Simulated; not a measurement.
Nudged elastic band of BNH$_{5}$OF (part 2 of 2)

BNH$_{5}$OF; RKS BHLYP-D4/6-31G*. It belongs to a series of runs on one base structure; here: band between the two ends.

Geometry of the input (Å):
```
B  -0.1587  -0.4262  -0.4453
F  -0.0417  -0.1861  0.8705
O  0.9597  -0.6598  -1.1786
H  1.7494  -0.6233  -0.6417
N  -1.4243  -0.4323  -1.0320
H  -2.2586  -0.2601  -0.5101
H  -1.5600  -0.6043  -2.0072
H  0.1205  2.7171  2.1188
H  0.0776  2.0294  1.8599
```

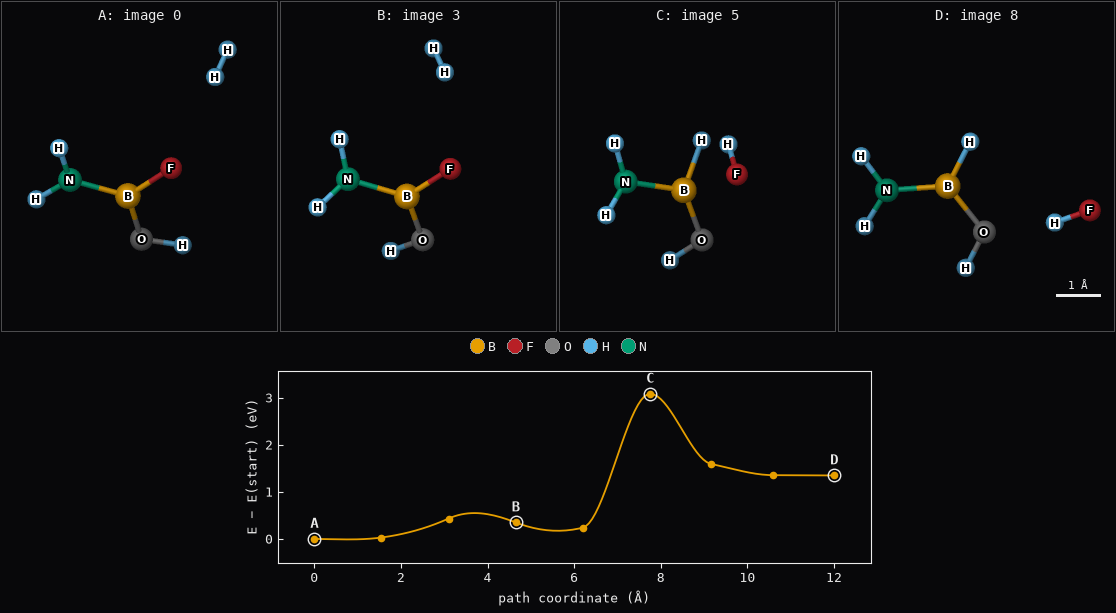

Images of the last band (counted from 0; ball-and-stick, seen at a tilt) above the energy along the path; the line is a cubic interpolation that uses the forces. The highest image is number 5, 3.083 eV above the start and 1.734 eV above the end (the climbing image); the end lies 1.349 eV above the start. The path is 12.00 Å long. The band converged in 36 iterations.

```
Total energy: -7008.75873106 eV, -257.5671326593 hartree
Atom 0 at    -0.033338     0.229098    -0.031683 Å, force    -0.000027     0.000038    -0.000018 eV/Å
Atom 1 at    -0.224288     0.279719     1.631142 Å, force     0.000002     0.000035     0.000010 eV/Å
Atom 2 at     1.163660    -0.396647    -0.235063 Å, force     0.000011    -0.000086     0.000031 eV/Å
Atom 3 at     1.220480    -0.761914    -1.115556 Å, force     0.000013     0.000050    -0.000027 eV/Å
Atom 4 at    -1.210759    -0.060556    -0.778242 Å, force    -0.000007    -0.000011    -0.000024 eV/Å
Atom 5 at    -1.422032    -1.026260    -0.953986 Å, force     0.000014    -0.000014     0.000006 eV/Å
Atom 6 at    -2.045938     0.464680    -0.602484 Å, force    -0.000004     0.000012     0.000021 eV/Å
Atom 7 at     0.072399     1.573309     0.089068 Å, force     0.000000    -0.000004    -0.000009 eV/Å
Atom 8 at    -0.056383     1.252972     1.031104 Å, force    -0.000003    -0.000021     0.000010 eV/Å
Dipole moment:    -0.322139     0.000847    -0.369405 e Å
this run last wrote the band of iteration 36 to [file]
```

## The last band as extended XYZ (Å, eV, eV/Å)
```
9
Properties=species:S:1:pos:R:3:forces:R:3 image=0 energy=-7011.84199
B    -0.1587   -0.4262   -0.4453    0.0036  -0.0104   0.0074
F    -0.0417   -0.1861    0.8705   -0.0012  -0.0010  -0.0295
O     0.9597   -0.6598   -1.1786   -0.0069   0.0072   0.0203
H     1.7494   -0.6233   -0.6417   -0.0010  -0.0005  -0.0071
N    -1.4243   -0.4323   -1.0320    0.0002   0.0036  -0.0043
H    -2.2586   -0.2601   -0.5101    0.0027  -0.0023  -0.0094
H    -1.5600   -0.6043   -2.0072    0.0025   0.0037   0.0223
H     0.1205    2.7171    2.1188   -0.0010  -0.0197  -0.0071
H     0.0776    2.0294    1.8599    0.0011   0.0193   0.0073
9
Properties=species:S:1:pos:R:3:forces:R:3 image=1 energy=-7011.81262
B    -0.0779   -0.5235   -0.2847   -0.0019   0.0267  -0.0184
F     0.0448   -0.8715    1.0033    0.0274  -0.0281  -0.0454
O     1.0187   -0.4757   -1.0831   -0.0353   0.0129  -0.0753
H     1.8180   -0.7347   -0.6340    0.0873  -0.0051   0.1192
N    -1.3343   -0.2046   -0.7987   -0.0329   0.0165   0.0170
H    -2.1725   -0.2623   -0.2602   -0.0222   0.0563   0.0478
H    -1.4500    0.1403   -1.7285   -0.0260  -0.0604  -0.0565
H    -0.1757    2.5951    1.3049    0.0029  -0.0048   0.0099
H    -0.2074    1.8913    1.5152    0.0007  -0.0140   0.0017
9
Properties=species:S:1:pos:R:3:forces:R:3 image=2 energy=-7011.40984
B    -0.0255   -0.5711   -0.0067   -0.0106  -0.0316  -0.0075
F    -0.1921   -0.6535    1.3090   -0.0272  -0.1519  -0.0163
O     1.2379   -0.7040   -0.4649    0.0451   0.1316  -0.0360
H     1.2380   -0.8122   -1.4157    0.0361   0.0668   0.0612
N    -1.1378   -0.3883   -0.8895   -0.0353  -0.0602  -0.0276
H    -2.0392   -0.6723   -0.5662   -0.1897   0.0937   0.3322
H    -1.2214    0.4843   -1.3733    0.1853  -0.0232  -0.3147
H    -0.1887    2.7690    1.0657    0.0012  -0.0024   0.0006
H    -0.2074    2.1025    1.3759   -0.0050  -0.0228   0.0080
9
Properties=species:S:1:pos:R:3:forces:R:3 image=3 energy=-7011.49256
B    -0.0064   -0.4966    0.0619   -0.0148  -0.0240   0.0316
F    -0.0435   -0.0955    1.3301    0.0539   0.1812  -0.0400
O     1.1402   -1.0889   -0.3426   -0.0277  -0.1354   0.0050
H     1.1802   -1.1515   -1.2951   -0.0166  -0.0825   0.0078
N    -1.1116   -0.2624   -0.8017    0.0123   0.1150  -0.0074
H    -1.5610   -1.0059   -1.2928    0.2071  -0.1349  -0.3438
H    -1.7700    0.4495   -0.5683   -0.2129   0.0461   0.3470
H    -0.1968    2.9280    0.8006   -0.0096   0.0217   0.0060
H    -0.1674    2.2776    1.1422    0.0084   0.0129  -0.0063
9
Properties=species:S:1:pos:R:3:forces:R:3 image=4 energy=-7011.60185
B    -0.1693   -0.3257    0.2466   -0.0343  -0.1480   0.0645
F    -0.3683   -0.0100    1.5268   -0.0149  -0.0809  -0.0316
O     1.0881   -0.7083   -0.0910   -0.0178  -0.0794   0.0244
H     1.2149   -0.8276   -1.0291   -0.0095  -0.0114   0.0047
N    -1.2478   -0.2383   -0.6508   -0.0122  -0.0465   0.0455
H    -1.2737   -0.7042   -1.5326    0.0327   0.0799  -0.1475
H    -2.1314    0.1358   -0.3692   -0.0262  -0.0952   0.0779
H     0.2195    2.2170    0.1166    0.0297   0.1794   0.0129
H     0.1318    2.0158    0.8170    0.0525   0.2021  -0.0509
9
Properties=species:S:1:pos:R:3:forces:R:3 image=5 energy=-7008.75861
B    -0.0333    0.2291   -0.0317    0.0000   0.0000   0.0000
F    -0.2243    0.2797    1.6311    0.0000   0.0000   0.0000
O     1.1637   -0.3966   -0.2351    0.0000  -0.0001   0.0000
H     1.2205   -0.7619   -1.1156    0.0000   0.0001   0.0000
N    -1.2108   -0.0606   -0.7782    0.0000   0.0000   0.0000
H    -1.4220   -1.0263   -0.9540    0.0000   0.0000   0.0000
H    -2.0459    0.4647   -0.6025    0.0000   0.0000   0.0000
H     0.0724    1.5733    0.0891    0.0000   0.0000   0.0000
H    -0.0564    1.2530    1.0311    0.0000   0.0000   0.0000
9
Properties=species:S:1:pos:R:3:forces:R:3 image=6 energy=-7010.25202
B    -0.1427    0.5228   -0.5273   -0.0187   0.0481  -0.0815
F    -0.0065    0.4081    2.1750    0.0195   0.0228   0.0932
O     1.1038   -0.0302   -0.5517   -0.0121   0.0520  -0.0380
H     1.1240   -0.9454   -0.8277   -0.0115  -0.0425   0.0653
N    -1.3273   -0.1383   -0.8531   -0.0148  -0.0073  -0.0223
H    -1.4033   -1.1209   -1.0316    0.0033  -0.0090  -0.0238
H    -2.2108    0.3082   -0.7117   -0.0216  -0.0147  -0.0374
H    -0.1821    1.6695   -0.2066   -0.0354   0.0142  -0.0481
H     0.5086    0.8806    1.5691    0.0914  -0.0636   0.0925
9
Properties=species:S:1:pos:R:3:forces:R:3 image=7 energy=-7010.48754
B    -0.4486    0.6226   -0.4659   -0.0010   0.0003   0.0002
F     0.7908    0.4885    2.3589    0.0029   0.0009   0.0009
O     0.8521    0.2119   -0.2556   -0.0010   0.0002   0.0017
H     1.0219   -0.6974   -0.5032   -0.0007   0.0001   0.0022
N    -1.4275   -0.2125   -1.0012   -0.0004  -0.0001  -0.0009
H    -1.2966   -1.1752   -1.2467    0.0001   0.0000  -0.0009
H    -2.3662    0.1063   -1.1333   -0.0005  -0.0001  -0.0024
H    -0.7005    1.7426   -0.1772   -0.0015   0.0003  -0.0003
H     1.0385    0.4675    1.4584    0.0022  -0.0017  -0.0005
9
Properties=species:S:1:pos:R:3:forces:R:3 image=8 energy=-7010.49298
B    -0.6593    0.4118   -0.2610   -0.0123  -0.0117  -0.0060
F     1.4266    1.0425    2.2994   -0.0030  -0.0082  -0.0185
O     0.6205   -0.0071    0.0228   -0.0026  -0.0065  -0.0078
H     0.9249   -0.7745   -0.4603   -0.0012   0.0075   0.0043
N    -1.4643   -0.2087   -1.2172    0.0117   0.0062   0.0094
H    -1.2010   -1.0002   -1.7726    0.0005   0.0073   0.0055
H    -2.3915    0.1164   -1.4044    0.0026   0.0001   0.0011
H    -1.0569    1.3446    0.3508    0.0018  -0.0029  -0.0059
H     1.2647    0.6297    1.4769    0.0026   0.0082   0.0179
```

## Results in brief

```tsv
quantity	value
outcome	converged
highest image above the start	3.083 eV
highest image above the end	1.734 eV
hardware	1 thread of Arm Neoverse V1, 24 GiB of memory available, shared host
wall time	10 min
peak memory	0.13 GiB
```

## Notes

Whether the highest image is a saddle point, and of what order, was not checked.
